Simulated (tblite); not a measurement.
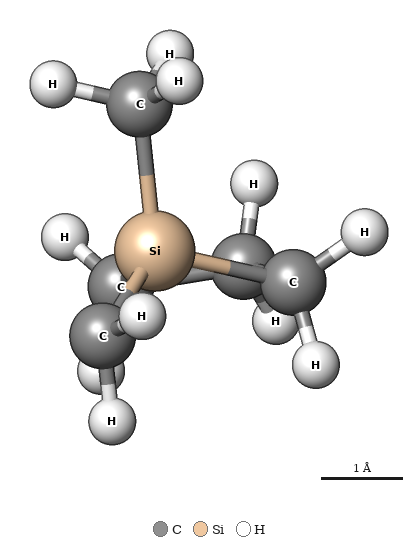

*The input geometry (ball-and-stick view, seen at an oblique angle).*

**Geometry relaxation of C₅H₁₁Si (charge +1) (part 1 of 4)**

System: C₅H₁₁Si, charge +1.
Method: GFN2-xTB geometry optimisation, gas phase (tblite 0.8.0).

**The program's output**
```
step      E/eV     max force
  0    -474.70321    2.372
  1    -474.95904    1.885
  2    -475.30572    0.893
  3    -475.37547    0.650
  4    -475.43565    0.529
  5    -475.46880    0.463
  6    -475.49964    0.425
  7    -475.52398    0.354
  8    -475.54659    0.359
  9    -475.56662    0.310
 10    -475.57990    0.239
 11    -475.58808    0.207
 12    -475.59571    0.220
 13    -475.60328    0.212
 14    -475.61053    0.208
 15    -475.61715    0.221
 16    -475.62298    0.218
 17    -475.62882    0.179
 18    -475.63565    0.226
 19    -475.64384    0.296
 20    -475.65299    0.259
 21    -475.66250    0.282
 22    -475.67418    0.308
 23    -475.69431    0.456
 24    -475.73800    0.943
 25    -475.78745    1.469
 26    -475.83721    2.084
 27    -475.94852    2.306
 28    -476.21169    2.164
 29    -476.24662    2.685
 30    -476.78552    2.077
 31    -477.14296    2.164
 32    -477.69247    2.109
 33    -478.00737    1.381
 34    -478.20373    1.744
 35    -478.38385    1.264
 36    -478.44032    1.357
 37    -478.51900    0.710
 38    -478.55205    0.431
 39    -478.57764    0.384
 40    -478.59194    0.337
 41    -478.59986    0.185
 42    -478.60582    0.216
 43    -478.61227    0.268
 44    -478.62089    0.232
 45    -478.62843    0.212
 46    -478.63593    0.236
 47    -478.64327    0.226
 48    -478.65226    0.335
 49    -478.66490    0.388
 50    -478.68308    0.360
 51    -478.70601    0.393
 52    -478.73119    0.390
 53    -478.75562    0.403
 54    -478.77576    0.432
 55    -478.79352    0.310
 56    -478.80641    0.223
 57    -478.81284    0.195
 58    -478.81730    0.183
 59    -478.82187    0.167
 60    -478.82861    0.192
 61    -478.83294    0.147
 62    -478.83708    0.145
 63    -478.84158    0.178
 64    -478.84893    0.214
 65    -478.85875    0.259
 66    -478.86957    0.238
 67    -478.87809    0.227
 68    -478.88458    0.251
 69    -478.89101    0.257
 70    -478.89880    0.227
 71    -478.91514    0.218
 72    -478.92029    0.161
 73    -478.92771    0.196
 74    -478.93262    0.191
 75    -478.93614    0.192
 76    -478.93919    0.165
 77    -478.94192    0.133
 78    -478.94513    0.133
 79    -478.94686    0.105
 80    -478.94800    0.087
 81    -478.94890    0.087
 82    -478.94980    0.091
 83    -478.95084    0.095
 84    -478.95172    0.080
 85    -478.95234    0.063
 86    -478.95268    0.077
 87    -478.95321    0.060
 88    -478.95380    0.062
 89    -478.95463    0.056
 90    -478.95531    0.090
 91    -478.95610    0.113
 92    -478.95720    0.110
 93    -478.95930    0.168
 94    -478.95384    0.331
 95    -478.96336    0.110
 96    -478.96601    0.119
 97    -478.96711    0.405
 98    -478.97357    0.141
 99    -478.97824    0.177
100    -478.97713    0.553
101    -478.98762    0.233
102    -478.99336    0.238
103    -479.00403    0.580
104    -479.01797    0.317
105    -479.03579    0.239
106    -479.06092    0.571
107    -479.07427    0.293
108    -479.08288    0.301
109    -479.08992    0.328
110    -479.10275    0.257
111    -479.10924    0.175
112    -479.11279    0.215
113    -479.11601    0.127
114    -479.11883    0.101
115    -479.11992    0.131
116    -479.12095    0.090
117    -479.12244    0.063
118    -479.12306    0.072
119    -479.12442    0.086
120    -479.12540    0.066
121    -479.12637    0.074
122    -479.12726    0.080
123    -479.12809    0.079
124    -479.12883    0.073
125    -479.12960    0.061
126    -479.13047    0.066
127    -479.13145    0.071
128    -479.13240    0.080
129    -479.13321    0.066
130    -479.13388    0.054
131    -479.13444    0.057
132    -479.13490    0.047
133    -479.13525    0.051
134    -479.13559    0.050
135    -479.13595    0.052
136    -479.13629    0.053
137    -479.13655    0.043
138    -479.13672    0.030
139    -479.13685    0.025
140    -479.13696    0.023
141    -479.13704    0.025
142    -479.13711    0.023
143    -479.13719    0.024
144    -479.13726    0.022
145    -479.13729    0.012
146    -479.13731    0.006
```

**Trajectory as extended XYZ (Å, eV, eV/Å), 48 of the 147 frames kept, from step=0 to step=146**
```
17
Properties=species:S:1:pos:R:3:forces:R:3 step=0 energy=-474.70321
C    -1.3320   -1.1225   -1.4241    1.8260  -1.2420   0.5720
Si   -0.4051   -0.1621   -0.1287   -1.8850   1.2450  -0.1780
C    -1.4891    0.2185    1.3602   -0.9480  -0.0250   0.3320
C     0.7024    1.3025   -0.6496    0.3010  -0.3250   0.5170
C     1.7841    0.6954    0.3272   -0.3140   0.0670  -0.0760
C     1.3177   -0.7831    0.4012    2.2320   0.1450   0.7890
H    -0.7050   -1.3608   -2.2875   -0.7890   0.2610  -0.3460
H    -1.7418   -2.0471   -1.0049   -0.3590   0.2870  -0.3790
H    -2.3532    0.8407    1.0466    0.5570  -0.3410   0.1620
H    -1.9155   -0.6967    1.8180    0.3450   0.4820  -0.2590
H    -0.9590    0.7715    2.1263    0.0010   0.0000   0.1160
H     1.0006    1.1888   -1.6851    0.1600   0.3340  -0.0760
H     0.4049    2.3357   -0.4305    0.2800  -0.4490  -0.1510
H     2.8341    0.8381   -0.0356   -0.8680  -0.3640   0.0460
H     1.7089    1.1927    1.3081    0.0260  -0.2980  -0.3570
H     1.7829   -1.3881   -0.3649   -0.0130  -0.0920  -0.1790
H     1.5066   -1.2796    1.3742   -0.5530   0.3140  -0.5350
17
Properties=species:S:1:pos:R:3:forces:R:3 step=3 energy=-475.37547
C    -1.1942   -1.2101   -1.3676    0.3880  -0.5210   0.0220
Si   -0.5236   -0.0649   -0.1462    0.0130   0.1340  -0.2080
C    -1.5211    0.2256    1.3883    0.0430   0.1080   0.0830
C     0.7102    1.2672   -0.6328    0.0390   0.0110  -0.1610
C     1.7811    0.6936    0.3298    0.1840   0.0900  -0.0180
C     1.4461   -0.7489    0.4147   -0.4210  -0.1500  -0.2530
H    -0.7520   -1.3456   -2.3357   -0.0310   0.0040  -0.3210
H    -1.7809   -2.0434   -1.0295   -0.2170  -0.2110  -0.0530
H    -2.3434    0.8342    1.0573   -0.5110   0.2690   0.2310
H    -1.9052   -0.6845    1.8144   -0.1610  -0.2360   0.2090
H    -0.9636    0.7697    2.1352    0.0270   0.1250   0.2980
H     1.0142    1.2138   -1.6779    0.1250  -0.0180   0.0780
H     0.4306    2.3015   -0.4358    0.1690  -0.0810   0.1470
H     2.7855    0.8161   -0.0385    0.4890   0.1740  -0.2650
H     1.7100    1.1761    1.2932    0.0050   0.1130   0.2890
H     1.7828   -1.3922   -0.3809    0.0840   0.0690  -0.1910
H     1.4650   -1.2648    1.3629   -0.2250   0.1210   0.1130
17
Properties=species:S:1:pos:R:3:forces:R:3 step=6 energy=-475.49964
C    -1.1097   -1.2956   -1.3511   -0.1390  -0.0090  -0.1080
Si   -0.5694   -0.0326   -0.1751    0.0420  -0.2400   0.1130
C    -1.5390    0.2422    1.4070   -0.2200   0.0140  -0.0330
C     0.7249    1.2597   -0.6366    0.1440  -0.0140   0.1170
C     1.8065    0.6995    0.3289    0.1310  -0.0910  -0.0510
C     1.4414   -0.7499    0.3959   -0.1810   0.2060  -0.0780
H    -0.7714   -1.3435   -2.3776    0.0680  -0.1550   0.1050
H    -1.8085   -2.0636   -1.0466    0.1940  -0.0940  -0.0950
H    -2.3906    0.8555    1.0993   -0.0300  -0.0650   0.4190
H    -1.9150   -0.6942    1.8320    0.0560   0.2850  -0.0510
H    -0.9679    0.7791    2.1670   -0.1550  -0.0730  -0.0660
H     1.0364    1.2182   -1.6749    0.1190  -0.0570  -0.0670
H     0.4577    2.2879   -0.4190    0.0560   0.1150   0.1080
H     2.8168    0.8305   -0.0644   -0.0140   0.0970   0.0800
H     1.7151    1.1784    1.3094    0.1640  -0.1020  -0.2170
H     1.7919   -1.3842   -0.4062   -0.0220   0.0950   0.0290
H     1.4223   -1.2436    1.3629   -0.2120   0.0900  -0.2030
17
Properties=species:S:1:pos:R:3:forces:R:3 step=9 energy=-475.56662
C    -1.1010   -1.3262   -1.3619   -0.0100   0.2590   0.1350
Si   -0.5654   -0.0594   -0.1705   -0.0010   0.1550   0.1750
C    -1.5644    0.2554    1.4071    0.1530   0.0200  -0.0540
C     0.7491    1.2614   -0.6306   -0.0800  -0.0320  -0.0390
C     1.8387    0.6972    0.3182   -0.0820   0.1280  -0.0880
C     1.3911   -0.7309    0.3669    0.2400   0.1170  -0.1060
H    -0.7614   -1.3693   -2.3849    0.1290  -0.1500   0.0110
H    -1.7948   -2.0965   -1.0653    0.0610  -0.1380  -0.0610
H    -2.4328    0.8653    1.1790   -0.0800   0.0390   0.0150
H    -1.9200   -0.6722    1.8407   -0.0760  -0.1130   0.0500
H    -0.9901    0.7759    2.1753    0.0020  -0.0150  -0.0950
H     1.0626    1.2084   -1.6766   -0.0370   0.0130   0.1900
H     0.4792    2.2943   -0.3935    0.0460  -0.1990  -0.0280
H     2.8464    0.8545   -0.0691   -0.0530  -0.1290   0.0670
H     1.7433    1.1697    1.2955    0.1640  -0.0290  -0.0320
H     1.7919   -1.3640   -0.4145   -0.1150   0.0300   0.0210
H     1.3694   -1.2198    1.3352   -0.2610   0.0420  -0.1610
17
Properties=species:S:1:pos:R:3:forces:R:3 step=12 energy=-475.59571
C    -1.0982   -1.3188   -1.3562   -0.0030  -0.0230  -0.0270
Si   -0.5689   -0.0544   -0.1569   -0.1160   0.0550  -0.1220
C    -1.5728    0.2602    1.4070   -0.1030  -0.0380   0.1170
C     0.7511    1.2568   -0.6271   -0.0290   0.0020   0.0450
C     1.8470    0.7071    0.3070    0.0710  -0.0310   0.0810
C     1.3930   -0.7108    0.3473   -0.0760  -0.0800  -0.0090
H    -0.7432   -1.3956   -2.3782    0.1330  -0.0040   0.1750
H    -1.7763   -2.1191   -1.0813    0.1160   0.0800   0.0160
H    -2.4541    0.8702    1.2155    0.0370  -0.0120  -0.1010
H    -1.9273   -0.6696    1.8464   -0.0130  -0.0550  -0.0070
H    -0.9964    0.7749    2.1713    0.0990   0.0550   0.0420
H     1.0704    1.2051   -1.6633   -0.0530  -0.0200  -0.0690
H     0.4909    2.2816   -0.3848   -0.0830   0.0850   0.0000
H     2.8551    0.8510   -0.0671    0.0920  -0.0480  -0.1180
H     1.7737    1.1646    1.2878    0.0530   0.0870   0.1140
H     1.7817   -1.3552   -0.4218    0.0090  -0.0550  -0.1450
H     1.3159   -1.2042    1.3053   -0.1330   0.0020   0.0080
17
Properties=species:S:1:pos:R:3:forces:R:3 step=16 energy=-475.62298
C    -1.0855   -1.3138   -1.3483    0.1010  -0.0290   0.0190
Si   -0.6057   -0.0286   -0.1618    0.0190   0.0560   0.0230
C    -1.5898    0.2605    1.4262    0.0910   0.0300  -0.0900
C     0.7527    1.2576   -0.6141    0.0290   0.0760   0.0280
C     1.8670    0.7064    0.3099   -0.0680  -0.0600  -0.0710
C     1.3842   -0.7061    0.3220   -0.0690   0.0020   0.0000
H    -0.6843   -1.4214   -2.3431    0.2060   0.0540  -0.0480
H    -1.7401   -2.1304   -1.0874   -0.0540  -0.0140   0.1220
H    -2.4686    0.8727    1.2297    0.0130  -0.0160   0.0290
H    -1.9385   -0.6795    1.8536    0.0320   0.0790   0.0110
H    -0.9872    0.7812    2.1736   -0.0920  -0.0630   0.0050
H     1.0618    1.1982   -1.6573   -0.0760   0.0000   0.0650
H     0.4850    2.2842   -0.3770    0.0100   0.0410   0.0100
H     2.8736    0.8334   -0.0910   -0.1270  -0.0260  -0.0290
H     1.8192    1.1729    1.2968    0.0250  -0.1130  -0.1300
H     1.7686   -1.3531   -0.4550   -0.0520   0.0550   0.0790
H     1.2290   -1.1905    1.2741    0.0120  -0.0740  -0.0220
17
Properties=species:S:1:pos:R:3:forces:R:3 step=19 energy=-475.64384
C    -1.0618   -1.3150   -1.3439    0.1680   0.0010   0.0690
Si   -0.6271   -0.0041   -0.1671    0.1860   0.0290  -0.0410
C    -1.5913    0.2639    1.4266    0.0000   0.0360  -0.0240
C     0.7556    1.2747   -0.5976   -0.2780  -0.0400  -0.0950
C     1.8695    0.6911    0.3017   -0.1430   0.1320  -0.1120
C     1.3544   -0.7081    0.3065   -0.0230   0.0270  -0.0150
H    -0.5953   -1.4280   -2.3142    0.0300  -0.0340   0.0790
H    -1.7160   -2.1325   -1.0655    0.0740   0.0730  -0.0510
H    -2.4716    0.8697    1.2392   -0.1070   0.0900   0.0290
H    -1.9386   -0.6711    1.8581    0.0100  -0.0580  -0.0040
H    -0.9938    0.7761    2.1783    0.0060   0.0380   0.0540
H     1.0375    1.1928   -1.6472   -0.0140   0.0950   0.0690
H     0.4780    2.3034   -0.3689    0.1540  -0.0470   0.0360
H     2.8653    0.8140   -0.1198   -0.0350  -0.0970  -0.0640
H     1.8558    1.1599    1.2832   -0.0320  -0.0980   0.0460
H     1.7500   -1.3451   -0.4682   -0.0580  -0.0840   0.0200
H     1.1711   -1.1978    1.2497    0.0620  -0.0630   0.0040
17
Properties=species:S:1:pos:R:3:forces:R:3 step=22 energy=-475.67418
C    -0.9906   -1.3176   -1.3221    0.0900   0.0680   0.0440
Si   -0.6414    0.0397   -0.1757   -0.1760  -0.1170   0.1930
C    -1.5948    0.2750    1.4252   -0.1820   0.0390   0.1470
C     0.7205    1.2973   -0.5865    0.1280   0.0800  -0.0310
C     1.8454    0.6822    0.2744    0.0110  -0.1340   0.0770
C     1.3144   -0.7129    0.2868   -0.0560  -0.1450  -0.0320
H    -0.4601   -1.4397   -2.2597   -0.0770  -0.1310   0.1150
H    -1.6686   -2.1180   -1.0393    0.2520   0.0420  -0.1420
H    -2.4847    0.8769    1.2510   -0.0180   0.0380   0.0660
H    -1.9332   -0.6655    1.8591    0.0120  -0.0250  -0.1150
H    -1.0033    0.7742    2.1921    0.0200   0.0880  -0.0290
H     0.9964    1.2056   -1.6284    0.0400   0.1740  -0.2510
H     0.4909    2.3296   -0.3528    0.0620   0.1390   0.0620
H     2.8345    0.7665   -0.1751   -0.0890  -0.0160  -0.0940
H     1.8975    1.1225    1.2673   -0.1470   0.0050   0.0310
H     1.7122   -1.3509   -0.4819   -0.0140  -0.1660  -0.0520
H     1.1064   -1.2213    1.2166    0.1430   0.0590   0.0100
17
Properties=species:S:1:pos:R:3:forces:R:3 step=25 energy=-475.78745
C    -0.6913   -1.3107   -1.2209    0.2400   0.8150   0.3520
Si   -0.7245    0.1736   -0.1632   -0.6070  -0.0800  -0.1300
C    -1.6484    0.3296    1.4583   -0.0760  -0.0800   0.1550
C     0.6159    1.3931   -0.5676    1.3560   0.4970   0.2710
C     1.7530    0.6255    0.1888    0.1700  -0.4680  -0.0370
C     1.1630   -0.7670    0.2030   -0.3270  -0.7220  -0.3370
H    -0.0196   -1.5139   -2.0471   -0.3000   0.0840   0.0680
H    -1.4390   -2.0592   -0.9902    0.4980  -0.4070   0.1420
H    -2.5518    0.9237    1.3148    0.0250  -0.1130   0.2480
H    -1.9149   -0.6612    1.8354   -0.2010   0.1590  -0.0460
H    -1.0340    0.7952    2.2385   -0.1530   0.0740  -0.2020
H     0.8651    1.3109   -1.6198   -0.0440   0.3550  -0.2300
H     0.5707    2.4441   -0.2783   -0.1610  -0.1960  -0.0960
H     2.6969    0.5929   -0.3931   -0.5020   0.2870   0.3630
H     1.9907    0.9827    1.2182   -0.4800  -0.1250  -0.8120
H     1.5761   -1.4233   -0.5397    0.2970  -0.1990   0.0770
H     0.9336   -1.2923    1.1138    0.2640   0.1180   0.2150
17
Properties=species:S:1:pos:R:3:forces:R:3 step=28 energy=-476.21169
C    -0.3704   -1.2633   -1.0717   -0.0080   0.7590   1.4070
Si   -0.7811    0.2440   -0.1254   -0.5150   1.9570  -0.7680
C    -1.7173    0.3881    1.5038    0.6150  -0.2750  -0.3300
C     0.5593    1.5032   -0.5878    1.2950  -0.2910   0.4580
C     1.6260    0.5470    0.1017   -0.1220  -0.6180  -0.6930
C     1.0034   -0.8950    0.1284   -0.5370  -1.0010  -0.8100
H     0.2385   -1.5701   -1.8880   -0.1620   0.6320  -0.9000
H    -1.1879   -1.9761   -0.9794    0.5640  -0.6120   0.7910
H    -2.6187    0.9876    1.3771    0.0060  -0.3480   0.2860
H    -1.8900   -0.6586    1.7741   -0.5690   0.3350   0.4100
H    -1.0725    0.8430    2.2758   -0.3580  -0.1050  -0.2650
H     0.7682    1.5023   -1.6805   -0.2130   0.1860   0.7000
H     0.6895    2.5444   -0.2079   -0.5430  -0.9540  -0.2790
H     2.4966    0.4584   -0.5709   -0.0740   0.4110   0.6890
H     1.9237    0.8263    1.1456   -0.3620  -0.0790  -1.1590
H     1.4933   -1.5672   -0.5440    1.3460  -0.1300   0.4030
H     0.9809   -1.3703    1.1002   -0.3610   0.1340   0.0590
17
Properties=species:S:1:pos:R:3:forces:R:3 step=31 energy=-477.14296
C    -0.3353   -1.1892   -0.9560    1.9070  -0.9230  -0.4430
Si   -0.8710    0.3640   -0.1657    0.0290   1.9420  -0.4870
C    -1.7239    0.3816    1.5210    0.3750   0.2100  -0.9780
C     0.6506    1.4995   -0.5744   -1.4990  -0.9280  -0.5850
C     1.5997    0.4670    0.0703   -0.3550  -0.1370  -0.5080
C     0.9765   -1.0103    0.0720   -0.1950   0.3040  -0.7060
H     0.2229   -1.5359   -1.8978   -1.1020   1.6810   0.6560
H    -1.0677   -1.9869   -0.9408    0.1200  -0.4560   1.1640
H    -2.6198    0.9728    1.3981   -0.4390  -0.0700   0.4250
H    -1.9256   -0.6490    1.7748   -0.3380  -0.0790   0.4410
H    -1.0855    0.8620    2.2596   -0.0750  -0.0890   0.1250
H     0.7500    1.5673   -1.6835    0.2140  -0.1040   0.7010
H     0.6706    2.5186   -0.2090    0.1790  -0.1430   0.3320
H     2.4644    0.4606   -0.5689    0.6700  -0.1460   0.1610
H     1.8627    0.8133    1.0779   -0.0640  -0.4430  -0.3290
H     1.5936   -1.6330   -0.5311    1.2010  -0.4480   0.3800
H     0.9794   -1.3587    1.1045   -0.6290  -0.1720  -0.3460
```

Timing: the GFN2-xTB geometry optimisation behind this (17 atoms in its input) took 1.1 s of wall time on one thread of Arm Neoverse V1. The host was shared, so the time is rough.
